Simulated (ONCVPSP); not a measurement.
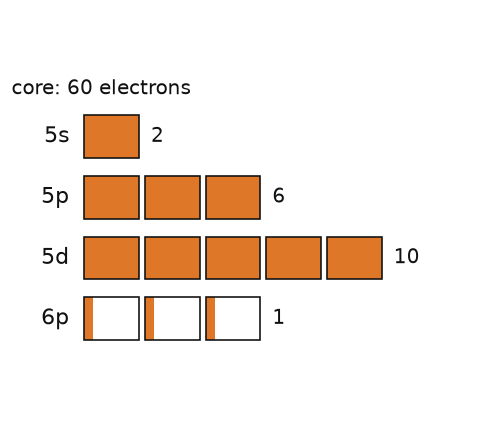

The valence shells of the reference configuration: a box for each of the 2l + 1 orbitals, shaded by the share of the shell that is filled, with the electron count at the right.

**Run report: Au, pseudopotential generation**

- system: gold (Au, Z = 79), core [Kr] 4d10 4f14, reference valence 5s2 5p6 5d10 6p1, valence charge 19.
- method: ONCV potential, PBEsol, scalar-relativistic, made with ONCVPSP 4.0.1

## Input file
```
# ATOM AND REFERENCE CONFIGURATION
# atsym  z   nc   nv     iexc    psfile
  Au 79.00   10    4  -116133      upf
#
#   n    l    f
    1    0    2.00
    2    0    2.00
    2    1    6.00
    3    0    2.00
    3    1    6.00
    3    2   10.00
    4    0    2.00
    4    1    6.00
    4    2   10.00
    4    3   14.00
    5    0    2.00
    5    1    6.00
    5    2   10.00
    6    1    1.00
#
# PSEUDOPOTENTIAL AND OPTIMIZATION
# lmax
    2
#
#   l,   rc,      ep,       ncon, nbas, qcut
    0    0.90    0.00    4    8    7.00
    1    1.80    0.00    3    7    6.10
    2    2.25    0.00    3    7    7.70
#
# LOCAL POTENTIAL
# lloc, lpopt,  rc(5),   dvloc0
    4    5    0.90    0.00
#
# VANDERBILT-KLEINMAN-BYLANDER PROJECTORs
# l, nproj, debl
    0    1    0.70
    1    2    1.60
    2    2    0.65
#
# MODEL CORE CHARGE
# icmod, fcfact, rcfact
    2    0.45    0.65
#
# LOG DERIVATIVE ANALYSIS
# epsh1, epsh2, depsh
   -6.00    5.00    0.04
#
# OUTPUT GRID
# rlmax, drl
    6.00    0.01
#
# TEST CONFIGURATIONS
# ncnf
    4
# nvcnf
#   n    l    f
    5
    5    0    2.00
    5    1    6.00
    5    2   10.00
    6    1    0.00
    6    0    1.00
#
    4
    5    0    2.00
    5    1    6.00
    5    2   10.00
    6    1    0.00
#
    4
    5    0    2.00
    5    1    6.00
    5    2    9.00
    6    1    0.00
#
    5
    5    0    2.00
    5    1    6.00
    5    2   10.00
    6    1    0.00
    6    0    0.50
#
```

Command:
```bash
oncvpsp.x < Au.dat > Au.out
```

## Output (extracts)
```
ONCVPSP  (Optimized Norm-Conservinng Vanderbilt PSeudopotential)
scalar-relativistic version 4.0.1

#   n    l    f        energy (Ha)
    1    0    2.00    -2.9679597E+03
    2    0    2.00    -5.2373259E+02
    2    1    6.00    -4.5276824E+02
    3    0    2.00    -1.2366748E+02
    3    1    6.00    -1.0308948E+02
    3    2   10.00    -8.1117209E+01
    4    0    2.00    -2.6891528E+01
    4    1    6.00    -2.0144685E+01
    4    2   10.00    -1.2050699E+01
    4    3   14.00    -3.0634774E+00
    5    0    2.00    -4.0658493E+00
    5    1    6.00    -2.2796080E+00
    5    2   10.00    -3.3187713E-01
    6    1    1.00    -6.6362434E-02

Reference configufation results
  iterations    30
  all-electron total energy (Ha)   -1.90064172D+04

Begin loop to  construct optimized pseudo wave functions
and semi-local pseudopoentials for all angular momenta

Calculating optimized projector #   1

 for l=   0

    Fraction of norm inside rc  0.488360
    Optimizing pswf for qcut=   7.00 a_B^-1,  ecut=  24.53 Ha
    Residual kinetic energy error=  3.89D-02 Ha

    Energy error per electron        Cutoff
         Ha          eV             Ha
         0.01000     0.27211       49.23
         0.00100     0.02721      172.26
         0.00010     0.00272      210.52
         0.00001     0.00027      234.19

Calculating optimized projector #   1

 for l=   1

    Fraction of norm inside rc  0.959622
    Optimizing pswf for qcut=   6.09 a_B^-1,  ecut=  18.57 Ha
    Residual kinetic energy error=  2.20D-05 Ha

    Energy error per electron        Cutoff
         Ha          eV             Ha
         0.01000     0.27211       12.00
         0.00100     0.02721       14.85
         0.00010     0.00272       17.07
         0.00001     0.00027       23.41

Calculating optimized projector #   2

 for l=   1

    Fraction of norm inside rc  0.028196
    Optimizing pswf for qcut=   6.09 a_B^-1,  ecut=  18.57 Ha
    Residual kinetic energy error=  1.87D-06 Ha

    Energy error per electron        Cutoff
         Ha          eV             Ha
         0.01000     0.27211        7.99
         0.00100     0.02721       11.60
         0.00010     0.00272       14.49
         0.00001     0.00027       16.83

   Wellstate for l =  2  n =  6
     eigenvalue =   0.3181
     asymptotic potential =   0.8181
     half-point radius =  5.8590

Calculating optimized projector #   1

 for l=   2

    Fraction of norm inside rc  0.848613
    Optimizing pswf for qcut=   7.71 a_B^-1,  ecut=  29.70 Ha
    Residual kinetic energy error=  1.21D-08 Ha

    Energy error per electron        Cutoff
         Ha          eV             Ha
         0.01000     0.27211       14.44
         0.00100     0.02721       18.32
         0.00010     0.00272       21.53
         0.00001     0.00027       24.20

Calculating optimized projector #   2

 for l=   2

    Fraction of norm inside rc  0.081316
    Optimizing pswf for qcut=   7.71 a_B^-1,  ecut=  29.70 Ha
    Residual kinetic energy error=  4.34D-09 Ha

    Energy error per electron        Cutoff
         Ha          eV             Ha
         0.01000     0.27211       11.63
         0.00100     0.02721       16.10
         0.00010     0.00272       19.82
         0.00001     0.00027       22.87

Construct Vanderbilt / Kleinmman-Bylander projectors

B matrix Hermiticity error, ll=   1
   1   2    1.9209E-04

  Orthonormal projector coefficients  1.4158E+01  1.4086E+00

B matrix Hermiticity error, ll=   2
   1   2    5.8113E-05

  Orthonormal projector coefficients  6.6542E+00 -3.2870E+00

Model core correction analysis
  based on d2Exc/dn_idn_j

d2excae - all-electron derivatives

   -2.888645D-02   -2.482134D-02   -1.256406D-02   -6.051404D-04
   -2.482141D-02   -2.411244D-02   -1.532649D-02   -6.609654D-04
   -1.256416D-02   -1.532654D-02   -1.707593D-02   -4.124882D-03
   -6.051431D-04   -6.608893D-04   -4.122022D-03   -3.168763D-02

d2excps - pseudofunction derivatives with no core correction

   -4.405761D-02   -3.547918D-02   -1.615976D-02   -9.520155D-04
   -3.547978D-02   -3.128725D-02   -1.715750D-02   -9.430234D-04
   -1.616028D-02   -1.715763D-02   -1.817247D-02   -4.181611D-03
   -9.520515D-04   -9.429675D-04   -4.178750D-03   -3.170142D-02

rms 2nd derivative error    5.825632E-03

amplitude prefactor, scale prefactor
   11.0486    1.1720

d2excps - pseudofunction derivatives with core correction

   -3.040937D-02   -2.510897D-02   -1.338654D-02   -5.826342D-04
   -2.510912D-02   -2.295949D-02   -1.526278D-02   -6.285387D-04
   -1.338667D-02   -1.526280D-02   -1.775179D-02   -4.109468D-03
   -5.826366D-04   -6.284604D-04   -4.106606D-03   -3.168950D-02

rms 2nd derivative error    5.934854E-04

Pseudoatom total energy -136.927796

Diagnostic tests using Vanderbilt-Kleinman-Bylander pseudopotentials
  1 or more projectors used as specified by nproj input data

   l    rcore       rmatch      e in        delta e   norm test  slope test

   0   0.9031017   0.9305218  -4.0658493  -0.0001181   0.9999973   1.0001115

   1   1.8076004   1.8624830  -2.2796080  -0.0000077   1.0001966   1.0001887
   1   1.8076004   1.8624830  -0.0663624   0.0000040   1.0000774   1.0000367

   2   2.2554215   2.3239010  -0.3318771  -0.0000094   1.0001221   1.0001153
   2   2.2554215   2.3239010   0.3181229  -0.0000149   1.0001967   1.0001967

 Testing for bound ghosts
   n   l    E NL Schr. Eq   E Basis Diag.   E Cutoff

       0                       -8.111296    229.44  WARNING - GHOST(-)
   1   0       -4.065967       -4.064722    229.44

   2   1       -2.279616       -2.279597     68.81
   3   1       -0.066358        0.023247     68.81

   3   2       -0.331886       -0.331730     50.92

 Testing for highly-localized positive-energy ghosts
       l    <radius>/rc     E Basis Diag.   E Cutoff

       1        0.966246        6.752492     68.81  WARNING - GHOST(+)

       2        0.743989        5.143125     50.92  WARNING - GHOST(+)

Test configuration 0

   n   l     f        eae           eps        diff
   1   0  2.0000-2967.95973346
   2   0  2.0000 -523.73259269
   2   1  6.0000 -452.76823591
   3   0  2.0000 -123.66747875
   3   1  6.0000 -103.08948019
   3   2 10.0000  -81.11720923
   4   0  2.0000  -26.89152763
   4   1  6.0000  -20.14468467
   4   2 10.0000  -12.05069888
   4   3 14.0000   -3.06347743
   5   0  2.0000   -4.06584931   -4.06596743   -1.18D-04
   5   1  6.0000   -2.27960796   -2.27961569   -7.73D-06
   5   2 10.0000   -0.33187713   -0.33188649   -9.36D-06
   6   1  1.0000   -0.06636243   -0.06635843    4.01D-06

    Total energies and differences
      AE_ref= -1.90064172D+04  AE_tst= -1.90064172D+04  dif=  0.00D+00
      PS_ref= -1.36927796D+02  PS_tst= -1.36927796D+02  dif= -7.11D-12
      PSP excitation error=  7.11D-12

Test configuration 1

psatom: WARNING lschvkbb convergence error n,l,iter=   2   0   2
ea(ii),et,emin,emax -4.860058E-01 -5.346064E-01 -5.346064E-01 -5.346064E-01
run_config: WARNING for fully non-local PS atom, stg. 2
 WARNING no output for configuration 2

Test configuration 2

   n   l     f        eae           eps        diff
   1   0  2.0000-2968.19186770
   2   0  2.0000 -523.96352820
   2   1  6.0000 -452.99923747
   3   0  2.0000 -123.89856650
   3   1  6.0000 -103.32057636
   3   2 10.0000  -81.34820191
   4   0  2.0000  -27.12275875
   4   1  6.0000  -20.37592034
   4   2 10.0000  -12.28190891
   4   3 14.0000   -3.29472662
   5   0  2.0000   -4.29779288   -4.29824077   -4.48D-04
   5   1  6.0000   -2.51251097   -2.51276671   -2.56D-04
   5   2 10.0000   -0.56436091   -0.56440004   -3.91D-05

    Total energies and differences
      AE_ref= -1.90064172D+04  AE_tst= -1.90062666D+04  dif=  1.51D-01
      PS_ref= -1.36927796D+02  PS_tst= -1.36777100D+02  dif=  1.51D-01
      PSP excitation error= -5.89D-05

Test configuration 3

   n   l     f        eae           eps        diff
   1   0  2.0000-2968.67960484
   2   0  2.0000 -524.45262004
   2   1  6.0000 -453.48829451
   3   0  2.0000 -124.38663604
   3   1  6.0000 -103.80863860
   3   2 10.0000  -81.83650116
   4   0  2.0000  -27.61023358
   4   1  6.0000  -20.86335774
   4   2 10.0000  -12.76933960
   4   3 14.0000   -3.78179931
   5   0  2.0000   -4.78016823   -4.78019949   -3.13D-05
   5   1  6.0000   -2.98853861   -2.98860653   -6.79D-05
   5   2  9.0000   -1.00563950   -1.00543499    2.05D-04

    Total energies and differences
      AE_ref= -1.90064172D+04  AE_tst= -1.90054861D+04  dif=  9.31D-01
      PS_ref= -1.36927796D+02  PS_tst= -1.35996546D+02  dif=  9.31D-01
      PSP excitation error= -1.19D-04

Test configuration 4

psatom: WARNING lschvkbb convergence error n,l,iter=   2   0   2
ea(ii),et,emin,emax -4.860058E-01 -5.346064E-01 -5.346064E-01 -5.346064E-01
run_config: WARNING for fully non-local PS atom, stg. 2
 WARNING no output for configuration 5
```

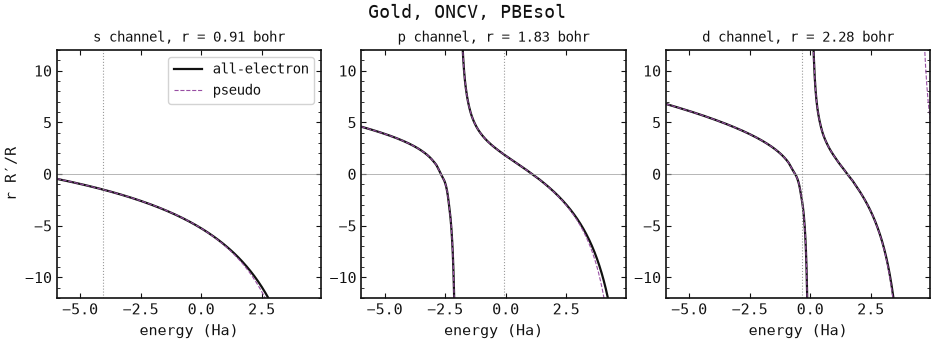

Logarithmic derivatives r R′/R at the test radius against energy, all-electron atom (solid) and pseudo-atom (dashed). Here R(r) is the radial function. The dotted line marks the reference energy of the channel. Not drawn: f: not judged.

- Ghost states: the plot shows none: pseudo and all-electron curves have the same branches in all channels drawn. The separate test gives: GHOST(-) flagged for s at -220.7 eV; GHOST(+) flagged for p at 183.7 eV, d at 140.0 eV. The bound ghosts lie below the range of the plot.
- Zeros of the logarithmic derivative: s: all-electron nowhere, pseudo nowhere; p: all-electron -2.7 and 1.1 Ha, pseudo -2.7 and 1.1 Ha; d: all-electron -0.6 and 1.5 Ha, pseudo -0.6 and 1.5 Ha.

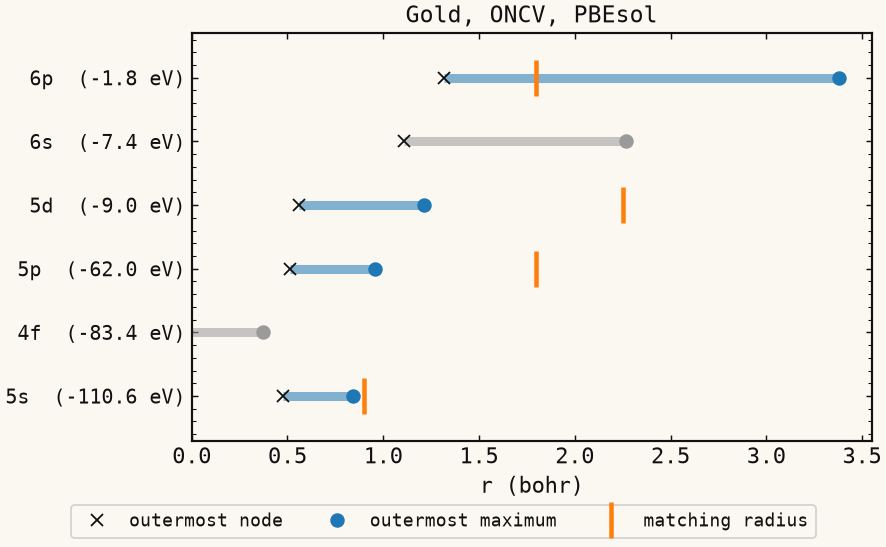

Outer shells of the all-electron reference atom: each bar runs from the outermost node (or the nucleus) to the outermost maximum of u(r); the tick is the radius chosen for the pseudo-wave. Shells without a tick have no pseudo-wave of their own. Levels, nodes and maxima are from ld1.x, scalar-relativistic.

- Radii against the shells: 5s: 0.90 bohr, outside the maximum; 5p: 1.80 bohr, outside the maximum; 5d: 2.25 bohr, outside the maximum; 6p: 1.80 bohr, between node and maximum.

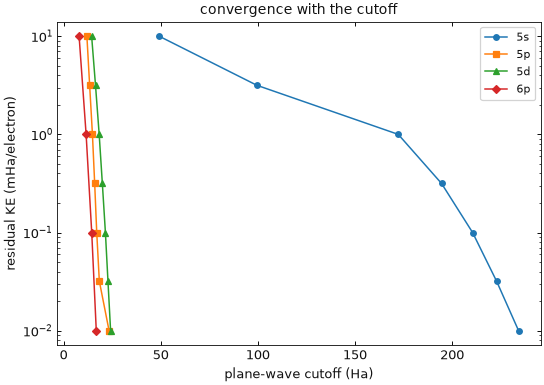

Residual kinetic energy of the pseudo-waves (the first of each channel, and further valence shells) beyond the plane-wave cutoff, as the generator prints it.

- Cutoffs for 1 mHa per electron: 5s: 172 Ha; 5d: 18 Ha; 5p: 15 Ha; 6p: 12 Ha.
- Hardest wave at 1 mHa per electron: 5s, with rc = 0.90 bohr and qcut = 7 1/bohr. The optimisation minimises, but can't always remove, the kinetic energy above qcut²/2 = 24.5 Ha, and a larger rc would as a rule soften the wave at some cost in transferability.
- Cutoffs for the occupied states: 172 Ha for 1 mHa and 211 Ha for 0.1 mHa per electron. The first is set by 5s. The potential isn't sound: its ghost test gives GHOST(-) flagged for s at -220.7 eV; GHOST(+) flagged for p at 183.7 eV, d at 140.0 eV.

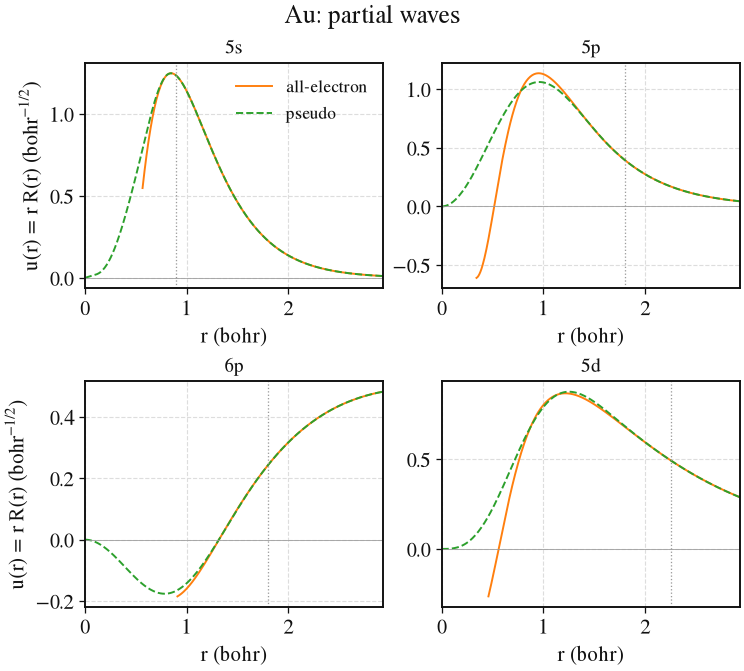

Partial waves u(r) = r R(r), all-electron (solid) and pseudo (dashed). Dotted lines mark the matching radii. The innermost oscillations of some all-electron curves aren't drawn. Pseudo-waves: 5s has no node; 5p has no node; 6p has a node at about 1.3 bohr; 5d has no node. A node in 6p is expected, since a lower shell of the same l is also in the valence and the two must stay orthogonal.

## Key numbers

- outcome: generated, with a ghost state
- cutoffs needed: 172 Ha and 211 Ha (the cutoffs at which the residual kinetic energy of the hardest occupied pseudo-wave falls to 1 and 0.1 mHa per electron)
- ghost test: GHOST(-) flagged for s at -220.7 eV; GHOST(+) flagged for p at 183.7 eV, d at 140.0 eV
- configuration tests: 2 of 4 tests not solved
- rms error of d²Exc/dni dnj: 5.83 mHa without and 0.59 mHa with the model core
- largest excitation error among the tests solved: -3.2 meV (all-electron minus pseudo) for 5s2 5p6 5d9 6p0
- range over which the phases arctan(r R′/R) at the test radius agree within 0.05 rad (a looser test near the poles than one of phase shifts): s: over the whole range computed; p: over the whole range computed; d: up to about 4.7 Ha; f: not judged, local potential alone
- hardware: 1 CPU thread, shared host
- wall time: 5 s

## Notes

The potential has a bound ghost state, so it can't be used as it stands. Warnings of the program, in the generation or the tests: psatom: WARNING lschvkbb convergence error n,l,iter= 2 0 2.
